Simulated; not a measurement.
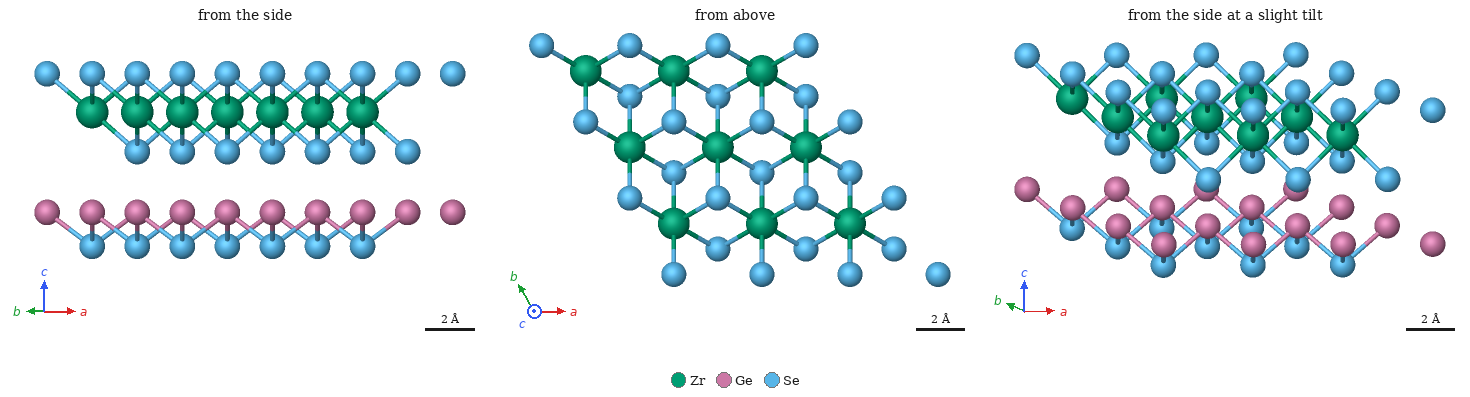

A ball-and-stick picture of a periodic slab, seen from the side, from above and from the side at a slight tilt. The surface normal points up in side views; the vacuum is left out. 3×3 cells are drawn in the plane, with atoms at the edges repeated.

The cell holds 1 Zr, 1 Ge, 3 Se.

What is exposed at the top and at the bottom?

The top face ends in Se, the bottom face in Se.

How thick is it?

About 7 Å from the lowest to the highest atom.

Name the atomic layers in order from the top face down.

Five planes: Se / Zr / Se / Ge / Se.

Describe the bonded network.

Around each Zr lie six Se in an octahedral arrangement at about 2.7 Å. The neighbours of Ge are three Se in a trigonal pyramidal arrangement at about 2.6 Å. Se takes three kinds of site: 1b with three Ge in a trigonal pyramidal arrangement at about 2.6 Å; 1a with three Zr in a trigonal pyramidal arrangement at about 2.7 Å; 1c with three Zr in a trigonal pyramidal arrangement at about 2.7 Å. Some metal-metal contacts may not be counted. The contacts within bonding distance build ZrSe2 and GeSe layers parallel to the surface.

Starting structure: a structure type filled with these elements by a generator (whether the compound takes this form wasn't checked). The structure drawn was relaxed with DFT PBE+D3(BJ), scalar-relativistic, plane waves, PAW.

Cost: the PBE+D3(BJ) cell relaxation behind this (5 atoms in its input) took 6.1 min on one thread of Arm Neoverse V2, with a peak memory of 0.76 GiB. Command: `dft run input.yaml --threads 1 --pin off --max-ram 3072MiB --backend cpu --events-out ev --progress --plain --runs-dir out`. The host was shared, and the program was a development build.
